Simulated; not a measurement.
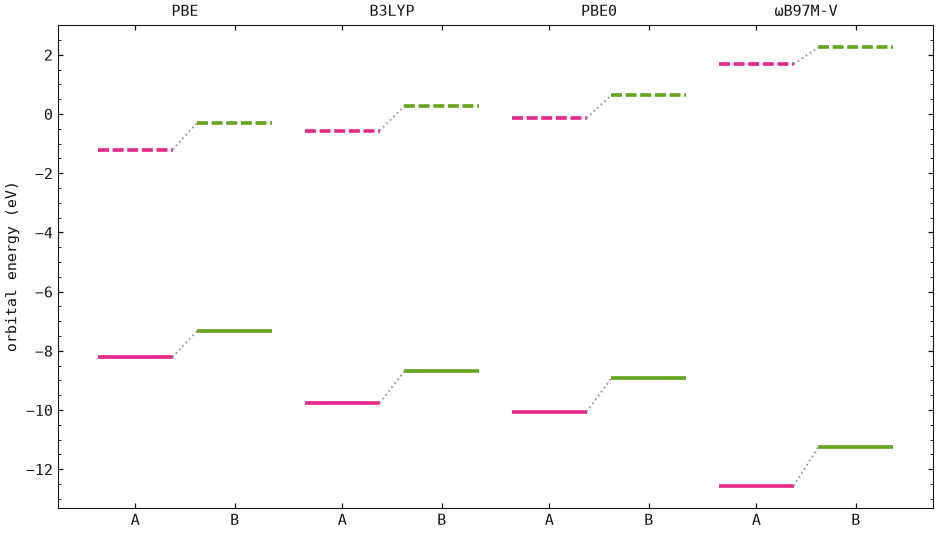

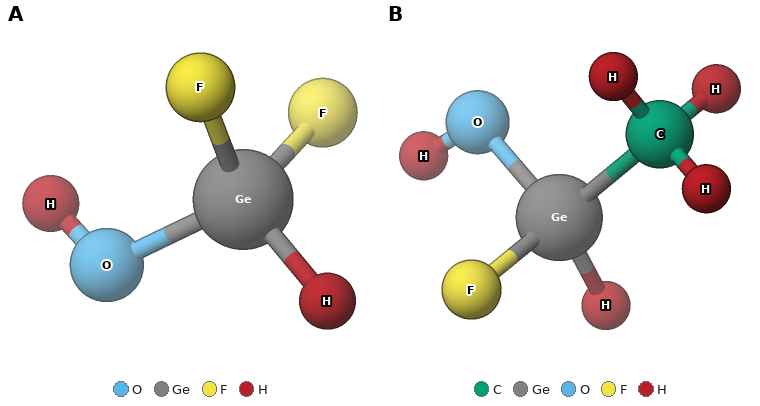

One change: A, GeH₂OF₂ (SMILES [OH][GeH]([F])[F]), becomes B, CH₅FGeO (SMILES [CH3][Ge@H]([OH])[F]). F on Ge is replaced by CH₃. HOMO (solid) and LUMO (dashed) computed in def2-TZVPP at PBE0-D4/def2-TZVP geometries, both minima by their frequencies, gas phase. Empty levels above zero depend strongly on the basis.

What does the change do to HOMO and LUMO?

PBE: the HOMO rises by 0.90 eV, the LUMO rises by 0.91 eV, and the separation goes from 7.02 to 7.02 eV. B3LYP: the HOMO rises by 1.07 eV, the LUMO rises by 0.83 eV, and the separation goes from 9.20 to 8.96 eV. PBE0: the HOMO rises by 1.13 eV, the LUMO rises by 0.79 eV, and the separation goes from 9.91 to 9.57 eV. ωB97M-V: the HOMO rises by 1.32 eV, the LUMO rises by 0.57 eV, and the separation goes from 14.25 to 13.49 eV.

Do the functionals agree on the effect?

They agree on the direction for both levels; the HOMO shift lies between 0.90 and 1.32 eV and the LUMO shift between 0.57 and 0.91 eV, while the separations themselves differ by up to 7.2 eV between functionals.
